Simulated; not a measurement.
# Pair distributions of 73SiO₂–27K₂O (mol %) glass

A 73SiO₂–27K₂O (mol %) glass at 2.39 g/cm³. 90 atoms were melted at 4000 K with the pair potential of Pedone and co-workers (2006) and cooled to 300 K at 50 K/ps. After that the atoms were relaxed with LDA in the fixed cell. At this density LDA finds a pressure of −2.0 GPa: the cell would rather shrink. g(r) compares the number of pairs at each distance with that of a uniform spread of atoms, here smoothed by 0.05 Å.

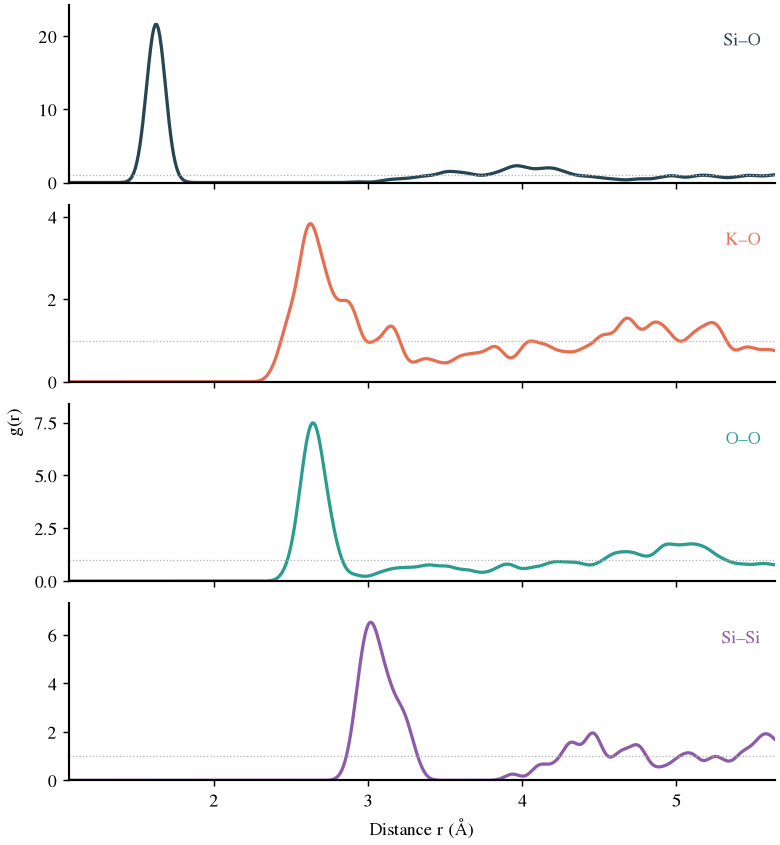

**Which pair of atoms stands closest, and where is its first peak?** Si–O, at 1.63 Å.

**How many O neighbours has a Si atom, and does the number depend on a cutoff?** The Si–O bonds average 1.63 Å, with a spread of 0.03 Å, and no Si–O pair lies between 1.74 and 2.93 Å, so neighbours can be counted without a choice of cutoff: every Si atom has four.

Unless a measurement is named, the values are calculated.

Measured cost: 4.7 min on 4 threads of Arm Neoverse V1, shared host (relaxation of atoms, LDA, K8Si11O26, 90 atoms, k-mesh 1×1×1, cutoff 420 eV).
